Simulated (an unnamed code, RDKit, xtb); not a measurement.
# Isomers of C5H8F2O, a sample narrowed down, part 2 of 2

A sample of isomers of C5H8F2O is drawn. Aim: find which of them has the lowest free energy at 298.15 K, then its properties. The sample is small against all isomers, and the most stable one of this formula need not be in it.

xtb, the unnamed code and PySCF; isolated molecules. The steps go on from the part before.

**9. Last filter: a higher level**

Single points at CCSD(T)/def2-SVP + MP2/def2-TZVPP - MP2/def2-SVP on the refined geometries decide the order.

c494a, CCSD(T)/def2-SVP:

File input.yaml:

```yaml
basis:
  gaussian: {orbitals: def2-SVP}
crystal:
  periodic: [false, false, false]
  atoms:
    - {symbol: C, position_ang: [-0.930297, -0.988641, -0.821530]}
    - {symbol: C, position_ang: [0.474378, -1.164193, -1.368353]}
    - {symbol: C, position_ang: [1.346826, -1.900852, -0.355752]}
    - {symbol: C, position_ang: [1.308967, -1.142276, 0.968000]}
    - {symbol: C, position_ang: [-0.125333, -0.967917, 1.431990]}
    - {symbol: F, position_ang: [-1.545538, -2.226298, -0.798009]}
    - {symbol: F, position_ang: [-0.608740, -2.202424, 1.823404]}
    - {symbol: O, position_ang: [-0.965507, -0.422400, 0.456467]}
    - {symbol: H, position_ang: [-1.550285, -0.324615, -1.446568]}
    - {symbol: H, position_ang: [0.406740, -1.702694, -2.326593]}
    - {symbol: H, position_ang: [0.889289, -0.162473, -1.577583]}
    - {symbol: H, position_ang: [0.950663, -2.918741, -0.204655]}
    - {symbol: H, position_ang: [2.379957, -1.999941, -0.723899]}
    - {symbol: H, position_ang: [1.867147, -1.664189, 1.760984]}
    - {symbol: H, position_ang: [1.756273, -0.139566, 0.850262]}
    - {symbol: H, position_ang: [-0.213207, -0.290416, 2.297586]}
correlation: {method: ccsd_t, frozen_orbitals: {O: 1, F: 1, H: 0, C: 1}}
```

Launch:

```
dft run input.yaml --threads 4 --pin off --max-ram 7830MiB --events-out events.jsonl --progress --plain --runs-dir runs
```

Standard output, cut to the lines that bear on the results:

```text
Warning: RAYON_NUM_THREADS=4 ignored (pool sized by the plan → 4); use --threads N
Functional definition: HF
  name "HF"
[...]
1536 factors; integrals over basis functions are off by at most 1.4e-3 eV
[...]
mean field -12718.24379837 eV, -467.3868388550 hartree, gradient 1.7e-6 eV, S^2 0.000000; 0 other end points of the search recorded, 0 dependent functions left out
8 core orbitals not correlated: weight in the atoms' cores, before any rotation towards them, 1.000 or more for the frozen orbitals, at most 0.000 for the correlated occupied ones
reference -12718.24379837 eV, -467.3868388550 hartree; 24, 24 occupied and 120, 120 virtual orbitals, 1536 factors
second order -33.59196998 eV of doubles, -0.00000000 eV of singles
cycle   1  -34.29426283 eV  change   -7.0e-1 eV  update   1.2e-1
[...]
cycle   9  -35.24808498 eV  change   -7.5e-6 eV  update   1.6e-5
perturbative correction -0.94943397 eV, -0.0348910547 hartree
Total energy: -12754.44131732 eV, -468.7170731406 hartree
```

It took 52 s on 4 threads of Arm Neoverse V1, shared host; peak memory 1.7 GiB.

**10. c494a at MP2/def2-TZVPP**

Edit input.yaml of step 9 so:

```diff
@@ -1,3 +1 @@
-basis:
-  gaussian: {orbitals: def2-SVP}
 crystal:
@@ -21,2 +19,7 @@
     - {symbol: H, position_ang: [-0.213207, -0.290416, 2.297586]}
-correlation: {method: ccsd_t, frozen_orbitals: {O: 1, F: 1, H: 0, C: 1}}
+basis:
+  gaussian:
+    orbitals: def2-TZVPP
+correlation:
+  method: mp2
+  frozen_orbitals: {O: 1, F: 1, H: 0, C: 1}
```

Launch:

```
dft run input.yaml --threads 4 --pin off --max-ram 7830MiB --events-out events.jsonl --progress --plain --runs-dir runs
```

Standard output:

```text
Warning: RAYON_NUM_THREADS=4 ignored (pool sized by the plan → 4); use --threads N
[... 2 set-up lines as earlier in the session ...]
  exchange = exact_x
  correlation = 0
2210 factors; integrals over basis functions are off by at most 1.0e-3 eV
mean field evaluation 1: about -12727.5495 eV, gradient 4.8e1 eV
mean field evaluation 2: about -12727.9500 eV, gradient 4.8e1 eV
mean field evaluation 4: about -12733.1793 eV, gradient 5.3e0 eV
mean field evaluation 8: about -12733.2621 eV, gradient 3.1e-1 eV
mean field -12733.26248332 eV, -467.9387653467 hartree, gradient 2.6e-6 eV, S^2 0.000000; 0 other end points of the search recorded, 0 dependent functions left out
8 core orbitals not correlated: weight in the atoms' cores, before any rotation towards them, 1.000 or more for the frozen orbitals, at most 0.000 for the correlated occupied ones
reference -12733.26248332 eV, -467.9387653467 hartree; 24, 24 occupied and 328, 328 virtual orbitals, 2210 factors
second order -42.65641333 eV of doubles, -0.00000000 eV of singles
Total energy: -12775.91889665 eV, -469.5063596232 hartree
```

It took 11 s on 4 threads of Arm Neoverse V1, shared host; peak memory 1.5 GiB.

**11. c751a at CCSD(T)/def2-SVP**

File input.yaml:

```yaml
basis:
  gaussian: {orbitals: def2-SVP}
crystal:
  periodic: [false, false, false]
  atoms:
    - symbol: C
      position_ang: [0.680487, -0.702084, -1.757449]
    - symbol: C
      position_ang: [-0.380182, -0.370843, -0.742182]
    - symbol: C
      position_ang: [-0.139599, -0.805938, 0.718921]
    - symbol: C
      position_ang: [-0.453084, 0.444828, 1.536641]
    - symbol: C
      position_ang: [-1.197390, 1.315411, 0.537751]
    - symbol: F
      position_ang: [-1.575374, -0.986659, -1.156275]
    - symbol: F
      position_ang: [0.734516, 1.074231, 1.890483]
    - symbol: O
      position_ang: [-0.592543, 1.001129, -0.711680]
    - symbol: H
      position_ang: [0.810714, -1.791084, -1.826589]
    - symbol: H
      position_ang: [0.371418, -0.314107, -2.738144]
    - symbol: H
      position_ang: [1.632924, -0.235473, -1.469841]
    - symbol: H
      position_ang: [0.901884, -1.107231, 0.900425]
    - symbol: H
      position_ang: [-0.801533, -1.648257, 0.963335]
    - symbol: H
      position_ang: [-1.020238, 0.251004, 2.462446]
    - symbol: H
      position_ang: [-2.275535, 1.066855, 0.527694]
    - symbol: H
      position_ang: [-1.064780, 2.388026, 0.734601]
correlation: {method: ccsd_t, frozen_orbitals: {O: 1, F: 1, H: 0, C: 1}}
```

Launch:

```
dft run input.yaml --threads 4 --pin off --max-ram 7830MiB --events-out events.jsonl --progress --plain --runs-dir runs
```

Standard output, cut to the lines that bear on the results:

```text
Warning: RAYON_NUM_THREADS=4 ignored (pool sized by the plan → 4); use --threads N
[... 2 set-up lines as earlier in the session ...]
[...]
1531 factors; integrals over basis functions are off by at most 1.5e-3 eV
[...]
mean field -12718.01843733 eV, -467.3785569892 hartree, gradient 2.9e-6 eV, S^2 0.000000; 0 other end points of the search recorded, 0 dependent functions left out
8 core orbitals not correlated: weight in the atoms' cores, before any rotation towards them, 1.000 or more for the frozen orbitals, at most 0.000 for the correlated occupied ones
reference -12718.01843733 eV, -467.3785569892 hartree; 24, 24 occupied and 120, 120 virtual orbitals, 1531 factors
second order -33.57779298 eV of doubles, -0.00000000 eV of singles
cycle   1  -34.28441123 eV  change   -7.1e-1 eV  update   1.2e-1
[...]
cycle   9  -35.24795459 eV  change   -1.6e-5 eV  update   1.9e-5
perturbative correction -0.95368213 eV, -0.0350471717 hartree
Total energy: -12754.22007404 eV, -468.7089426002 hartree
```

Run time: 53 s. Hardware: 4 threads of Arm Neoverse V1, shared host; peak memory 1.6 GiB.

**12. The ranking**

Energies in kcal/mol from c494a; G adds the thermal terms to the CCSD(T)/def2-SVP + MP2/def2-TZVPP - MP2/def2-SVP energy. The columns left of the relaxed level are at the tight-binding geometries.

| label | SMILES | spin | GFN2-xTB | HF/STO-3G | r2SCAN-D4/def2-SVP | r2SCAN-D4/def2-SVP, relaxed | HF/def2-SVP | MP2/def2-SVP | CCSD(T)/def2-SVP + MP2/def2-TZVPP - MP2/def2-SVP | G | share at equilibrium | T1 |
| --- | --- | --- | --- | --- | --- | --- | --- | --- | --- | --- | --- | --- |
| c494a | F[C@@H]1CCC[C@H](F)O1 | singlet | 0.0 | 0.0 | 0.0 | 0.0 | 0.0 | 0.0 | 0.0 | 0.0 | 83.6 % | 0.010 |
| c751a | C[C@@]1(F)C[C@@H](F)CO1 | singlet | 2.3 | 2.6 | 5.6 | 5.0 | 5.2 | 5.5 | 2.9 | 1.0 | 16.4 % | 0.011 |
| c495a | O=CCCCC(F)F | singlet | 26.8 | 37.1 | 11.7 | 11.2 | 7.2 | 7.2 | 8.8 | 4.4 | 0.1 % | 0.012 |
| c122a | F[C@@H]1CCO[C@H](F)C1 | singlet | 5.1 | 5.8 | 6.9 | 6.7 | 6.5 | 7.1 | 5.8 | 5.6 | < 0.1 % | 0.010 |

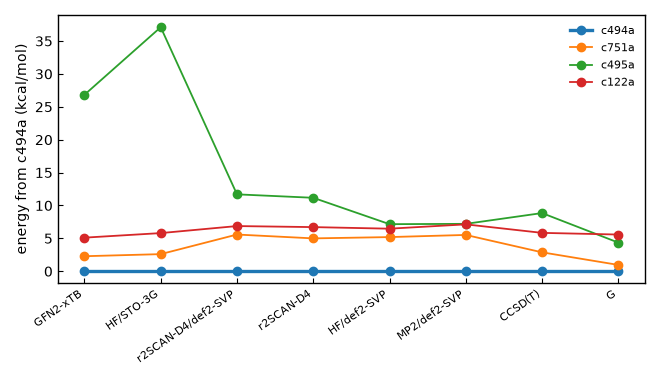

The finalists at each level, measured from c494a.

Lowest found: c494a, `F[C@@H]1CCC[C@H](F)O1`, a singlet. Bond lengths: C1–C2 1.518 Å, C2–C3 1.526 Å, C3–C4 1.526 Å, C4–C5 1.518 Å, C1–F6 1.382 Å, C5–F7 1.382 Å, C1–O8 1.398 Å, C5–O8 1.398 Å, C1–H9 1.103 Å, C2–H10 1.101 Å, C2–H11 1.104 Å, C3–H12 1.103 Å, C3–H13 1.101 Å, C4–H14 1.101 Å, C4–H15 1.104 Å, C5–H16 1.103 Å. Some angles: C1–C2–C3 110.2°, C2–C1–F6 108.3°, C2–C1–O8 113.5°, F6–C1–O8 109.6°, C2–C3–C4 108.7°, C3–C4–C5 110.2°, C4–C5–F7 108.3°, C4–C5–O8 113.5°, F7–C5–O8 109.6°, C1–O8–C5 117.7°.

```xyz
16

C    -0.9303   -0.9886   -0.8215
C     0.4744   -1.1642   -1.3684
C     1.3468   -1.9009   -0.3558
C     1.3090   -1.1423    0.9680
C    -0.1253   -0.9679    1.4320
F    -1.5455   -2.2263   -0.7980
F    -0.6087   -2.2024    1.8234
O    -0.9655   -0.4224    0.4565
H    -1.5503   -0.3246   -1.4466
H     0.4067   -1.7027   -2.3266
H     0.8893   -0.1625   -1.5776
H     0.9507   -2.9187   -0.2047
H     2.3800   -1.9999   -0.7239
H     1.8671   -1.6642    1.7610
H     1.7563   -0.1396    0.8503
H    -0.2132   -0.2904    2.2976
```

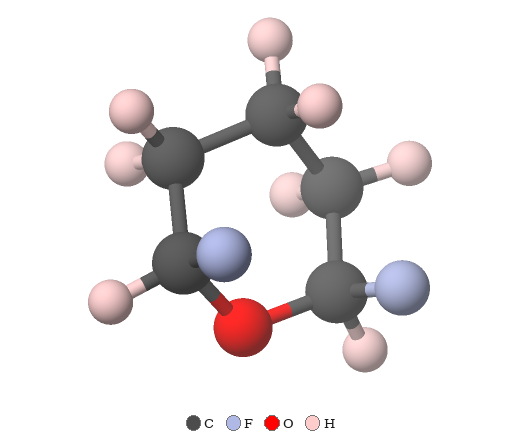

The lowest structure found, seen from a chosen angle (carbon dark grey, fluorine light blue, oxygen red, hydrogen pink).

**13. Summary of results**

This closing draws on all 2 parts.

| quantity | value |
| --- | --- |
| lowest structure found | F[C@@H]1CCC[C@H](F)O1, singlet |
| next finalist | C[C@@]1(F)C[C@@H](F)CO1, singlet, 1.0 kcal/mol higher in G |
| share at equilibrium, among the finalists | 83.6 % |
| funnel | 45 starts, 42 minima at GFN2-xTB, 12 screening runs, 5 relaxed, 4 ranked |

`F[C@@H]1CCC[C@H](F)O1` comes out lowest. Its margin of 1.0 kcal/mol is inside the likely error of CCSD(T)/def2-SVP + MP2/def2-TZVPP - MP2/def2-SVP with harmonic terms (about 1.5 kcal/mol), so the order of the first two is not settled. GFN2-xTB, HF/STO-3G, r2SCAN-D4/def2-SVP, r2SCAN-D4/def2-SVP, relaxed, HF/def2-SVP and MP2/def2-SVP already put its bonding pattern lowest among the structures in one piece. 2 minima inside the window were never screened. Lowest found is not proven lowest: the search is finite, and each finalist counts with one conformer. Only 14 drawn patterns were tried, so whole families of isomers are missing, and the result ranks this sample alone. The lowest isomer need not be the one that is made and kept in a bottle, which depends on barriers.
